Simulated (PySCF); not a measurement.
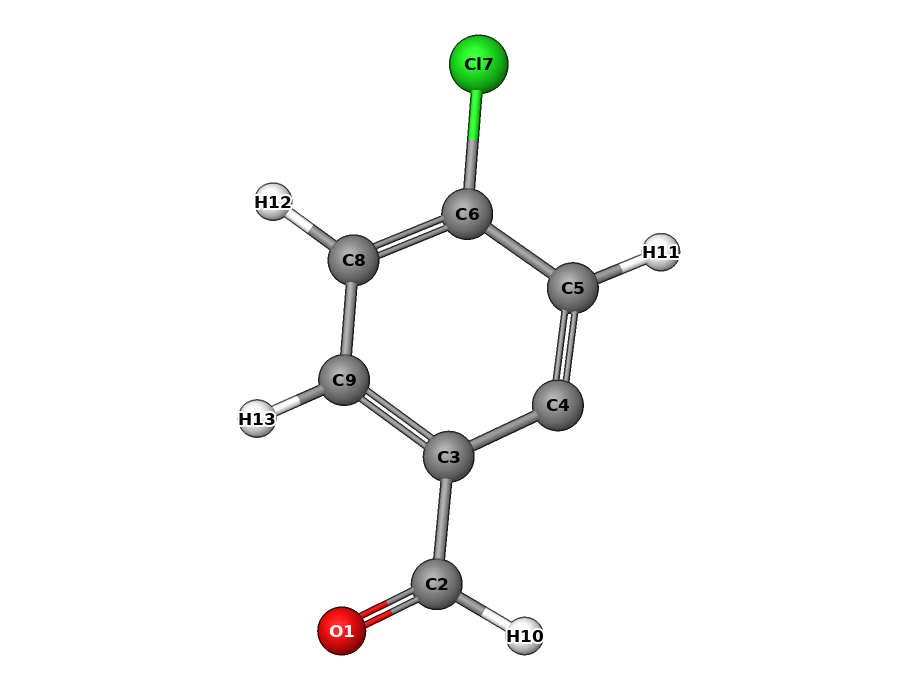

Charge 0, doublet. The geometry was computed by an optimisation with GFN2-xTB. No frequency run is at hand to confirm it as a minimum. Level of theory: UKS B3LYP, pcH-1 on C Cl H O, non-relativistic (PySCF 2.14.0).

Give the isotropic hyperfine couplings (Fermi-contact term alone) of O1, C2, C3, C4, C5, C6, Cl7, C8, C9, H10, H11, H12, H13.

```json
{"atom": "O1", "isotope": "17O", "a_iso (MHz)": "1.1"}
{"atom": "C2", "isotope": "13C", "a_iso (MHz)": "30.4"}
{"atom": "C3", "isotope": "13C", "a_iso (MHz)": "14.8"}
{"atom": "C4", "isotope": "13C", "a_iso (MHz)": "393.1"}
{"atom": "C5", "isotope": "13C", "a_iso (MHz)": "15.8"}
{"atom": "C6", "isotope": "13C", "a_iso (MHz)": "66.3"}
{"atom": "Cl7", "isotope": "35Cl", "a_iso (MHz)": "1.8"}
{"atom": "C8", "isotope": "13C", "a_iso (MHz)": "−6.8"}
{"atom": "C9", "isotope": "13C", "a_iso (MHz)": "44.6"}
{"atom": "H10", "isotope": "1H", "a_iso (MHz)": "2.1"}
{"atom": "H11", "isotope": "1H", "a_iso (MHz)": "63.4"}
{"atom": "H12", "isotope": "1H", "a_iso (MHz)": "4.5"}
{"atom": "H13", "isotope": "1H", "a_iso (MHz)": "23.4"}
```

Run time: the PySCF run behind this (13 atoms in its input) took 75 s on one thread of Arm Neoverse V2, with a peak memory of 0.97 GiB. The host was shared with other jobs.
